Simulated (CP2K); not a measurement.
# C3H4Cl2 (SMILES C/C(Cl)=C\Cl), step by step

We compute a series of 8 runs (MNDO) of C3H4Cl2. 

The calculation is run with CP2K 2026.2.

2 further runs of the same task are left out: 2 set aside as unsound or not needed.

## 1. Starting point

The species is C3H4Cl2 (9 atoms), meant as a singlet with charge 0. SMILES: `C/C(Cl)=C\Cl`. One bond was lengthened or shortened from a relaxed shape. The run starts from this shape.

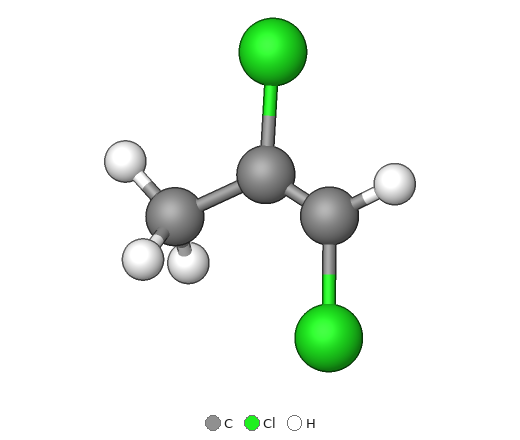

Viewed from a chosen angle; carbon grey, chlorine green, hydrogen white.

## 2. A structure relaxation at MNDO (held atoms (4, 2), held value 1.1283 angstrom, restraint k 0.5 a.u.) (run 1)

Contents of mol.inp:

```
&GLOBAL
 PROJECT_NAME mol
 RUN_TYPE GEO_OPT
 PRINT_LEVEL LOW
&END GLOBAL

&FORCE_EVAL
 METHOD QS
 &DFT
  &QS
   METHOD MNDO
   EPS_DEFAULT 1.0E-10
   &SE
    &COULOMB
     CUTOFF [angstrom] 50
     RC_RANGE [angstrom] 0
    &END COULOMB
    &EXCHANGE
     CUTOFF [angstrom] 50
     RC_RANGE [angstrom] 0
    &END EXCHANGE
   &END SE
  &END QS
  &POISSON
   PERIODIC NONE
   POISSON_SOLVER ANALYTIC
  &END POISSON
  &SCF
   SCF_GUESS ATOMIC
   EPS_SCF 1.0E-06
   MAX_SCF 80
   ADDED_MOS 8
   &DIAGONALIZATION
    ALGORITHM STANDARD
   &END DIAGONALIZATION
   &MIXING
    METHOD DIRECT_P_MIXING
    ALPHA 0.4
   &END MIXING
  &END SCF
  &PRINT
   &MOMENTS
    PERIODIC F
    REFERENCE COM
    MAX_MOMENT 1
   &END MOMENTS
   &MULLIKEN OFF
   &END MULLIKEN
   &HIRSHFELD OFF
   &END HIRSHFELD
  &END PRINT
 &END DFT
 &SUBSYS
  &CELL
   ABC 13.8 12.4 13.5
   PERIODIC NONE
  &END CELL
  &COORD
   SCALED T
   C    0.47963522   0.45503153   0.42098385
   C    0.51995333   0.50440089   0.51293570
   Cl   0.63857000   0.47251782   0.54186830
   C    0.47949522   0.56022976   0.56436726
   Cl   0.36143000   0.59613298   0.54133022
   H    0.45743957   0.51803637   0.36954015
   H    0.53309464   0.40386702   0.38533496
   H    0.41585406   0.40707992   0.43889941
   H    0.51002638   0.59505073   0.63045985
  &END COORD
  &COLVAR
   &DISTANCE
    ATOMS 4 2
   &END DISTANCE
  &END COLVAR
 &END SUBSYS
&END FORCE_EVAL

&MOTION
 &GEO_OPT
  OPTIMIZER BFGS
  MAX_ITER 100
  MAX_FORCE 0.001
  RMS_FORCE 6.7E-04
 &END GEO_OPT
 &CONSTRAINT
  &COLLECTIVE
   COLVAR 1
   INTERMOLECULAR T
   TARGET [angstrom] 1.1283
   &RESTRAINT
    K 0.5
   &END RESTRAINT
  &END COLLECTIVE
 &END CONSTRAINT
 &PRINT
  &TRAJECTORY
   &EACH
    GEO_OPT 1
   &END EACH
  &END TRAJECTORY
  &FORCES ON
   &EACH
    GEO_OPT 1
   &END EACH
  &END FORCES
  &RESTART OFF
  &END RESTART
  &RESTART_HISTORY OFF
  &END RESTART_HISTORY
 &END PRINT
&END MOTION
```

Started as:

```
$ OMP_NUM_THREADS=1 cp2k.psmp -i mol.inp > mol.out 2>&1
```

The log of the run:

```text
CP2K| version string:                                       CP2K version 2026.2
[...]
 GLOBAL| Method name                                                        CP2K
[...]
 GLOBAL| Run type                                                        GEO_OPT
[...]
                             - Atoms:                                          9
[...]
                             - Spherical basis functions:                     24
[...]
 Number of electrons:                                                         30
[...]
     1 P_Mix/Diag. 0.40E+00    0.0     0.66478966       -35.7525423759 -3.58E+01
[...]
  *** SCF run converged in    17 steps ***
[...]
 ENERGY| Total FORCE_EVAL ( QS ) energy [hartree]            -42.153135972724321
[...]
 OPT| Step number                                                              0
[...]
 OPT| Total energy [hartree]                                      -42.1531359727
[...]
 OPT| Step number                                                              9
[...]
 OPT| Total energy [hartree]                                      -42.2102922494
[...]
 OPT| Step number                                                             10
[...]
 OPT| Total energy [hartree]                                      -42.2102926022
[...]
 ***                    GEOMETRY OPTIMIZATION COMPLETED                      ***
[...]
     7 DIIS/Diag.  0.83E-07    0.0     0.00000009       -42.2289425029 -4.16E-12
  *** SCF run converged in     7 steps ***
  Core-core repulsion energy [eV]:                           2060.68029919506625
  Core Hamiltonian energy [eV]:                             -1858.77459262284287
  Two-electron integral energy [eV]:                        -2702.02734174988564
  Electronic energy [eV]:                                   -3209.78826349778547
  Total energy [eV]:                                        -1149.10796430271944
  Atomic reference energy [eV]:                              1149.14540564390086
  Heat of formation [kcal/mol]:                                 0.86341790761652
[...]
 SE_DIPOLE| Moment [Debye]          0.14084528       0.19384669       0.37138367
 SE_DIPOLE| Derivative [a.u.]       0.00000000       0.00000000       0.00000000
 ENERGY| Total FORCE_EVAL ( QS ) energy [hartree]            -42.210292602215929
[...]
```

Wall time 1.4 s (1 thread of Intel Xeon Platinum 8259CL at 2.50GHz (Skylake/Cascade Lake), shared host); peak memory 0.19 GiB.

Steps, from the record of the run:

| step | energy from the first frame kept (eV) |
| --- | --- |
| 1 | 0.0000 |
| 2 | -0.7130 |
| 3 | -0.7430 |
| 4 | -0.7534 |
| 5 | -0.7616 |
| 6 | -0.7629 |
| 7 | -0.7648 |
| 8 | -0.7652 |
| 9 | -0.7653 |
| 10 | -0.7653 |
| 11 | -0.7653 |

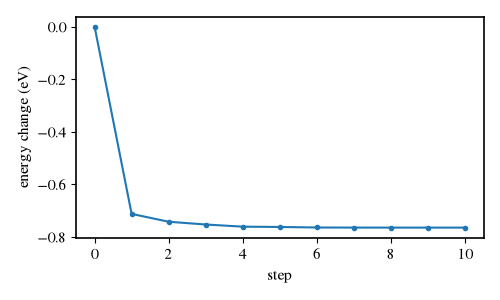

Energy along the run.

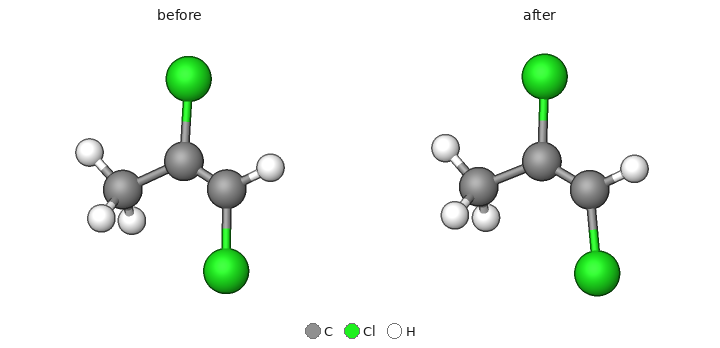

Before and after, at one scale.

After the run. Bond lengths: C1–C2 1.510 Å, C2–Cl3 1.779 Å, C2–C4 1.231 Å, C4–Cl5 1.761 Å, C1–H6 1.110 Å, C1–H7 1.108 Å, C1–H8 1.110 Å, C4–H9 1.095 Å. Some angles: C1–C2–Cl3 112.2°, C1–C2–C4 130.6°, Cl3–C2–C4 117.2°, C2–C4–Cl5 124.8°, C2–C1–H6 110.4°, C2–C1–H7 112.5°, C2–C1–H8 110.5°, C2–C4–H9 127.5°, Cl5–C4–H9 107.7°, H6–C1–H7 107.5°.

## 3. A structure relaxation at MNDO (held atoms (4, 2), held value 1.2213 angstrom, restraint k 0.5 a.u.) (run 2)

Contents of gas.inp:

```
&FORCE_EVAL
  METHOD QUICKSTEP
  &DFT
    &QS
      METHOD MNDO
      EPS_DEFAULT 1.0E-10
      &SE
        &COULOMB
          CUTOFF [angstrom] 50
          RC_RANGE [angstrom] 0
        &END
        &EXCHANGE
          CUTOFF [angstrom] 50
          RC_RANGE [angstrom] 0
        &END
      &END
    &END
    &POISSON
      PERIODIC NONE
      POISSON_SOLVER ANALYTIC
    &END
    &SCF
      SCF_GUESS ATOMIC
      EPS_SCF 1.0E-06
      MAX_SCF 80
      ADDED_MOS 8
      &DIAGONALIZATION
        ALGORITHM STANDARD
      &END
      &MIXING
        METHOD DIRECT_P_MIXING
        ALPHA 0.4
      &END
    &END
    &PRINT
      &MOMENTS
        PERIODIC F
        REFERENCE COM
        MAX_MOMENT 1
      &END
      &MULLIKEN OFF
      &END
      &HIRSHFELD OFF
      &END
    &END
  &END
  &SUBSYS
    &CELL
      ABC 13.9 12.4 13.6
      PERIODIC NONE
    &END
    &COORD
      SCALED T
      C    0.48143712   0.45273069   0.41946081
      C    0.52146518   0.50210004   0.51073654
      Cl   0.63922849   0.47021698   0.53945640
      C    0.47798734   0.56253060   0.56599801
      Cl   0.36077151   0.59843383   0.54313037
      H    0.45940115   0.51573552   0.36839537
      H    0.53451194   0.40156617   0.38407404
      H    0.41811482   0.40477907   0.43724463
      H    0.50829885   0.59735157   0.63160463
    &END
    &COLVAR
      &DISTANCE
        ATOMS 4 2
      &END
    &END
  &END
&END

&MOTION
  &GEO_OPT
    OPTIMIZER BFGS
    MAX_ITER 100
    MAX_FORCE 0.001
    RMS_FORCE 6.7E-04
  &END
  &CONSTRAINT
    &COLLECTIVE
      COLVAR 1
      INTERMOLECULAR T
      TARGET [angstrom] 1.2213
      &RESTRAINT
        K 0.5
      &END
    &END
  &END
  &PRINT
    &TRAJECTORY
      &EACH
        GEO_OPT 1
      &END
    &END
    &FORCES ON
      &EACH
        GEO_OPT 1
      &END
    &END
    &RESTART OFF
    &END
    &RESTART_HISTORY OFF
    &END
  &END
&END

&GLOBAL
  PROJECT_NAME gas
  RUN_TYPE GEO_OPT
  PRINT_LEVEL LOW
&END
```

Started as:

```
$ OMP_NUM_THREADS=1 cp2k.psmp -i gas.inp > gas.out 2>&1
```

The log of the run:

```text
CP2K| version string:                                       CP2K version 2026.2
[...]
 GLOBAL| Method name                                                        CP2K
[...]
 GLOBAL| Run type                                                        GEO_OPT
[...]
                             - Atoms:                                          9
[...]
                             - Spherical basis functions:                     24
[...]
 Number of electrons:                                                         30
[...]
     1 P_Mix/Diag. 0.40E+00    0.0     0.66364055       -35.9087374938 -3.59E+01
[...]
  *** SCF run converged in    17 steps ***
[...]
 ENERGY| Total FORCE_EVAL ( QS ) energy [hartree]            -42.216902997468374
[...]
 OPT| Step number                                                              0
[...]
 OPT| Total energy [hartree]                                      -42.2169029975
[...]
 OPT| Step number                                                              8
[...]
 OPT| Total energy [hartree]                                      -42.2363610772
[...]
 OPT| Step number                                                              9
[...]
 OPT| Total energy [hartree]                                      -42.2363619597
[...]
 ***                    GEOMETRY OPTIMIZATION COMPLETED                      ***
[...]
     8 DIIS/Diag.  0.19E-06    0.0     0.00000055       -42.2418542823 -3.74E-12
  *** SCF run converged in     8 steps ***
  Core-core repulsion energy [eV]:                           2052.27727013149570
  Core Hamiltonian energy [eV]:                             -1857.68979301387753
  Two-electron integral energy [eV]:                        -2688.09357761225419
  Electronic energy [eV]:                                   -3201.73658182000463
  Total energy [eV]:                                        -1149.45931168850893
  Atomic reference energy [eV]:                              1149.14540564390086
  Heat of formation [kcal/mol]:                                -7.23884592993911
[...]
 SE_DIPOLE| Moment [Debye]          0.14152527       0.18243265       0.35502955
 SE_DIPOLE| Derivative [a.u.]       0.00000000       0.00000000       0.00000000
 ENERGY| Total FORCE_EVAL ( QS ) energy [hartree]            -42.236361959735312
[...]
```

Wall time 1.4 s (1 thread of Intel Xeon Platinum 8259CL at 2.50GHz (Skylake/Cascade Lake), shared host); peak memory 0.19 GiB.

Step by step:

| step | energy from the first frame kept (eV) |
| --- | --- |
| 1 | 0.0000 |
| 2 | -0.2905 |
| 3 | -0.3046 |
| 4 | -0.3127 |
| 5 | -0.3169 |
| 6 | -0.3186 |
| 7 | -0.3190 |
| 8 | -0.3194 |
| 9 | -0.3194 |
| 10 | -0.3194 |

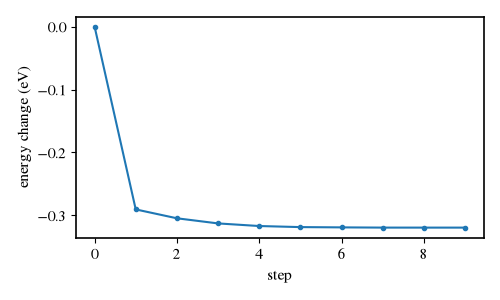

Energy along the run.

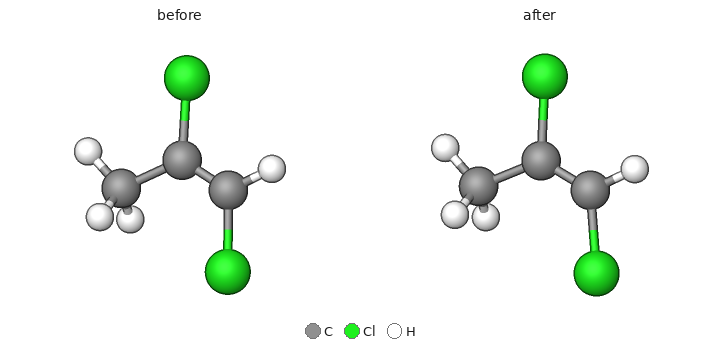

Before and after, at one scale.

After the run. Bond lengths: C1–C2 1.505 Å, C2–Cl3 1.772 Å, C2–C4 1.277 Å, C4–Cl5 1.755 Å, C1–H6 1.110 Å, C1–H7 1.108 Å, C1–H8 1.110 Å, C4–H9 1.092 Å. Some angles: C1–C2–Cl3 113.3°, C1–C2–C4 129.9°, Cl3–C2–C4 116.8°, C2–C4–Cl5 124.2°, C2–C1–H6 110.5°, C2–C1–H7 112.4°, C2–C1–H8 110.5°, C2–C4–H9 126.7°, Cl5–C4–H9 109.1°, H6–C1–H7 107.5°.

Runs 3 to 4 aren't shown in full; the table further down has their settings and results.

## 4. A structure relaxation at MNDO (held atoms (4, 2), held value 1.5929 angstrom, restraint k 0.5 a.u.) (run 5)

Contents of run.inp:

```
&GLOBAL
  PROJECT run
  RUN_TYPE GEO_OPT
  PRINT_LEVEL LOW
&END GLOBAL
&MOTION
  &GEO_OPT
    OPTIMIZER BFGS
    MAX_ITER 100
    MAX_FORCE 0.001
    RMS_FORCE 6.7E-04
  &END GEO_OPT
  &CONSTRAINT
    &COLLECTIVE
      COLVAR 1
      INTERMOLECULAR T
      TARGET [angstrom] 1.5929
      &RESTRAINT
        K 0.5
      &END RESTRAINT
    &END COLLECTIVE
  &END CONSTRAINT
  &PRINT
    &TRAJECTORY
      &EACH
        GEO_OPT 1
      &END EACH
    &END TRAJECTORY
    &FORCES ON
      &EACH
        GEO_OPT 1
      &END EACH
    &END FORCES
    &RESTART OFF
    &END RESTART
    &RESTART_HISTORY OFF
    &END RESTART_HISTORY
  &END PRINT
&END MOTION
&FORCE_EVAL
  METHOD Quickstep
  &DFT
    &QS
      METHOD MNDO
      EPS_DEFAULT 1.0E-10
      &SE
        &COULOMB
          CUTOFF [angstrom] 50
          RC_RANGE [angstrom] 0
        &END COULOMB
        &EXCHANGE
          CUTOFF [angstrom] 50
          RC_RANGE [angstrom] 0
        &END EXCHANGE
      &END SE
    &END QS
    &POISSON
      PERIODIC NONE
      POISSON_SOLVER ANALYTIC
    &END POISSON
    &SCF
      SCF_GUESS ATOMIC
      EPS_SCF 1.0E-06
      MAX_SCF 80
      ADDED_MOS 8
      &DIAGONALIZATION
        ALGORITHM STANDARD
      &END DIAGONALIZATION
      &MIXING
        METHOD DIRECT_P_MIXING
        ALPHA 0.4
      &END MIXING
    &END SCF
    &PRINT
      &MOMENTS
        PERIODIC F
        REFERENCE COM
        MAX_MOMENT 1
      &END MOMENTS
      &MULLIKEN OFF
      &END MULLIKEN
      &HIRSHFELD OFF
      &END HIRSHFELD
    &END PRINT
  &END DFT
  &SUBSYS
    &CELL
      ABC 14.1 12.7 13.8
      PERIODIC NONE
    &END CELL
    &COORD
      SCALED T
      C    0.48822099   0.44487098   0.41234279
      C    0.52768128   0.49307413   0.50229569
      Cl   0.64377418   0.46194421   0.53059931
      C    0.47177901   0.57002980   0.57332678
      Cl   0.35622582   0.60508492   0.55079054
      H    0.46649759   0.50638752   0.36201743
      H    0.54054298   0.39491508   0.37746888
      H    0.42579688   0.39805209   0.42986888
      H    0.50166057   0.60402823   0.63798257
    &END COORD
    &COLVAR
      &DISTANCE
        ATOMS 4 2
      &END DISTANCE
    &END COLVAR
  &END SUBSYS
&END FORCE_EVAL
```

Started as:

```
$ OMP_NUM_THREADS=1 cp2k.psmp -i run.inp -o run.out
```

The log of the run:

```text
CP2K| version string:                                       CP2K version 2026.2
[...]
 GLOBAL| Method name                                                        CP2K
[...]
 GLOBAL| Run type                                                        GEO_OPT
[...]
                             - Atoms:                                          9
[...]
                             - Spherical basis functions:                     24
[...]
 Number of electrons:                                                         30
[...]
     1 P_Mix/Diag. 0.40E+00    0.0     0.66045791       -36.2293140892 -3.62E+01
[...]
  *** SCF run converged in    17 steps ***
[...]
 ENERGY| Total FORCE_EVAL ( QS ) energy [hartree]            -42.193513139545047
[...]
 OPT| Step number                                                              0
[...]
 OPT| Total energy [hartree]                                      -42.1935131395
[...]
 OPT| Step number                                                              6
[...]
 OPT| Total energy [hartree]                                      -42.2100456488
[...]
 OPT| Step number                                                              7
[...]
 OPT| Total energy [hartree]                                      -42.2100461564
[...]
 ***                    GEOMETRY OPTIMIZATION COMPLETED                      ***
[...]
     7 DIIS/Diag.  0.13E-06    0.0     0.00000010       -42.2212636182 -5.99E-12
  *** SCF run converged in     7 steps ***
  Core-core repulsion energy [eV]:                           2010.20557809624279
  Core Hamiltonian energy [eV]:                             -1852.58867517221279
  Two-electron integral energy [eV]:                        -2613.03182829561047
  Electronic energy [eV]:                                   -3159.10458932001802
  Total energy [eV]:                                        -1148.89901122377523
  Atomic reference energy [eV]:                              1149.14540564390086
  Heat of formation [kcal/mol]:                                 5.68199076100190
[...]
 SE_DIPOLE| Moment [Debye]          0.14969476       0.13683807       0.29264134
 SE_DIPOLE| Derivative [a.u.]       0.00000000       0.00000000       0.00000000
 ENERGY| Total FORCE_EVAL ( QS ) energy [hartree]            -42.210046156373636
[...]
```

Wall time 1.3 s (1 thread of Intel Xeon Platinum 8259CL at 2.50GHz (Skylake/Cascade Lake), shared host); peak memory 0.19 GiB.

Steps, from the record of the run:

| step | energy from the first frame kept (eV) |
| --- | --- |
| 1 | 0.0000 |
| 2 | -2.1424 |
| 3 | -2.1542 |
| 4 | -2.1564 |
| 5 | -2.1568 |
| 6 | -2.1569 |
| 7 | -2.1569 |
| 8 | -2.1569 |

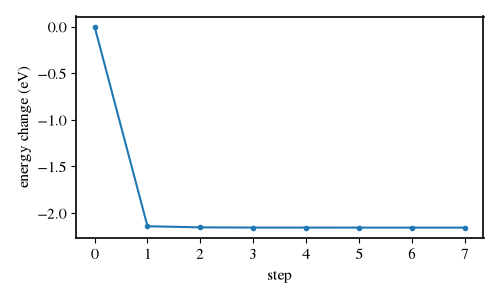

Energy along the run.

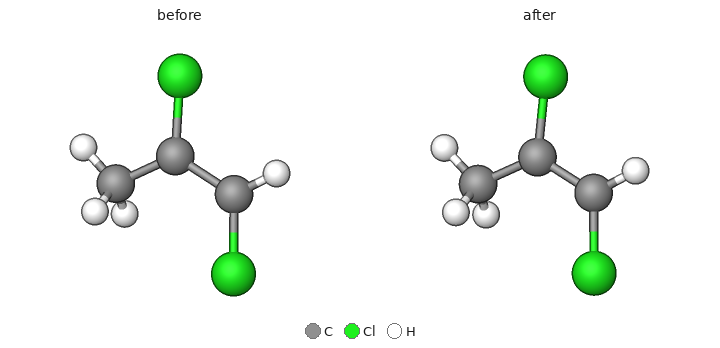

Before and after, at one scale.

After the run. Bond lengths: C1–C2 1.486 Å, C2–Cl3 1.743 Å, C2–C4 1.514 Å, C4–Cl5 1.730 Å, C1–H6 1.111 Å, C1–H7 1.109 Å, C1–H8 1.111 Å, C4–H9 1.079 Å. Some angles: C1–C2–Cl3 118.8°, C1–C2–C4 126.3°, Cl3–C2–C4 114.8°, C2–C4–Cl5 121.5°, C2–C1–H6 110.6°, C2–C1–H7 112.3°, C2–C1–H8 110.7°, C2–C4–H9 122.9°, Cl5–C4–H9 115.6°, H6–C1–H7 107.5°.

Runs 6 to 7 aren't shown in full; the table further down has their settings and results.

(Part 1 of 2 ends here.)
